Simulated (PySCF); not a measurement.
## Electronic structure of ZrF (quartet) in real space

```csv
atom,x (Å),y (Å),z (Å)
Zr,0.0000,0.0000,-0.3285
F,0.0000,0.0000,1.5545
```

Core potentials replace the inner electrons of Zr.

All numbers below come from PySCF 2.14.0, PBE0/def2-TZVPP, non-relativistic Hamiltonian with scalar-relativistic core potentials where named, at a bond length of 1.883 Å.

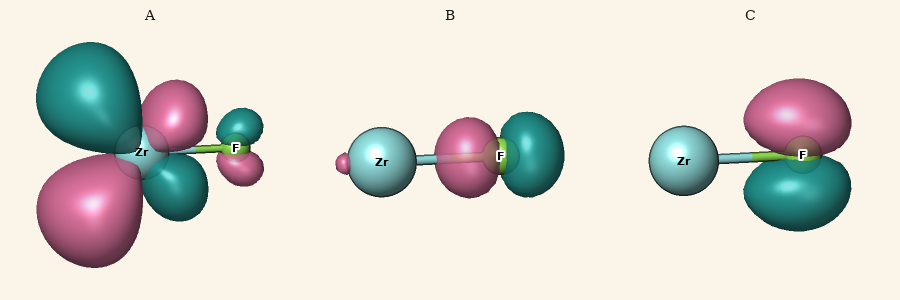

Figure 1. Three frontier β-spin orbitals, each drawn at the value that holds 80 % of its norm (teal and pink are the two phases), in no order; of a degenerate pair one member is drawn.

**Label each orbital by symmetry, say whether it is occupied, and order them by energy.**

Orbital B: σ, occupied in this spin, −11.84 eV; mainly on F (90 %).
Orbital C: π, occupied in this spin, −11.43 eV; mainly on F (90 %).
Orbital A: π, empty in this spin, −0.29 eV; almost wholly on Zr.

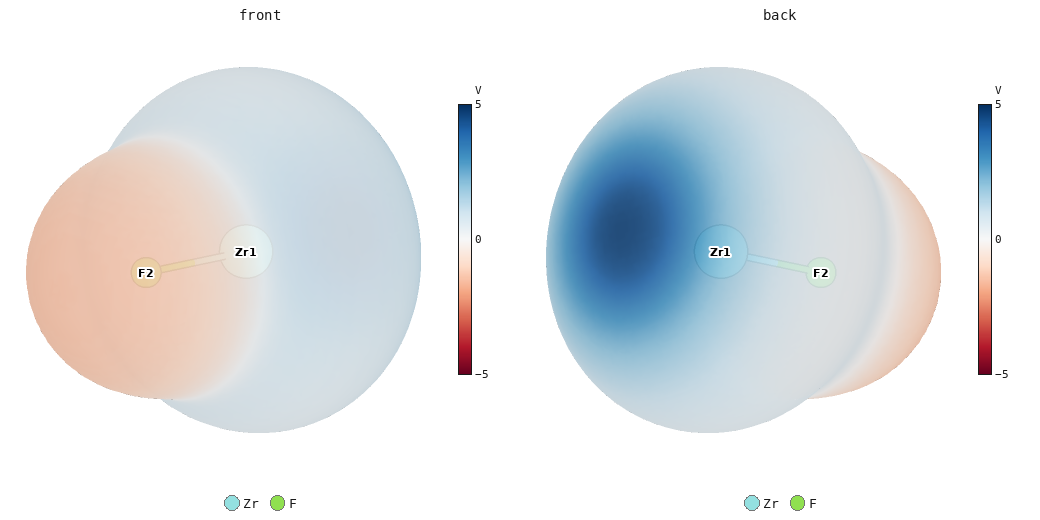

Figure 2. The molecular electrostatic potential painted on the density surface at 0.002 e/bohr³, seen from the front and from behind; the colour scale runs from red (negative) to blue (positive).

**Which sites attract a positive test charge, and which a negative one?**

A positive charge is drawn to the negative regions and a negative charge to the positive ones. The most negative region (about −1.4 V) lies over F2, the most positive (about +4.7 V) over Zr1.

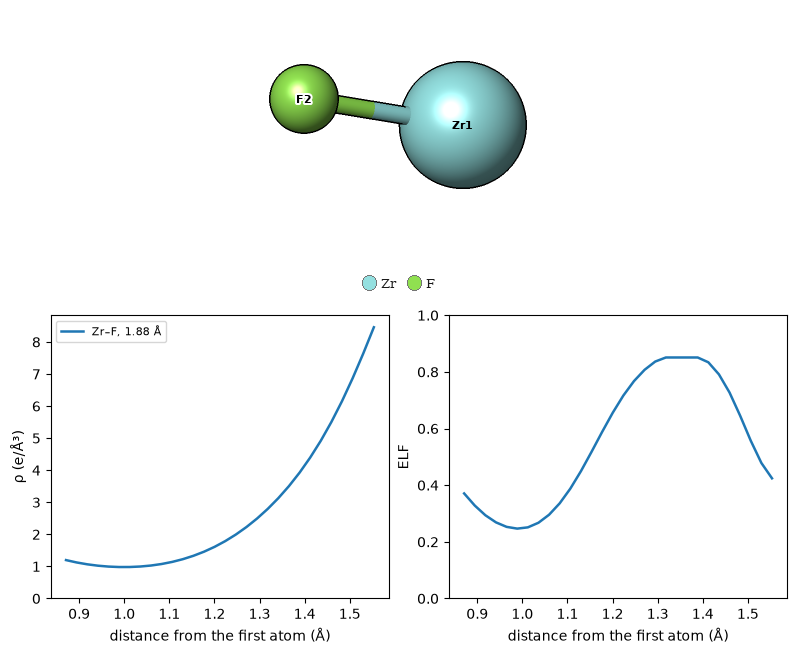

Figure 3. Electron density and ELF along straight lines between neighbouring atoms. The curves leave out the atomic cores. The structure is drawn too.

**What can be read from the curves?**

Zr–F (1.88 Å): the density is about 1 e/Å³ at the midpoint; the ELF peaks at about 0.85 in the valence shell of F, 0.6 Å from its nucleus, and drops to about 0.25 between the two atoms.
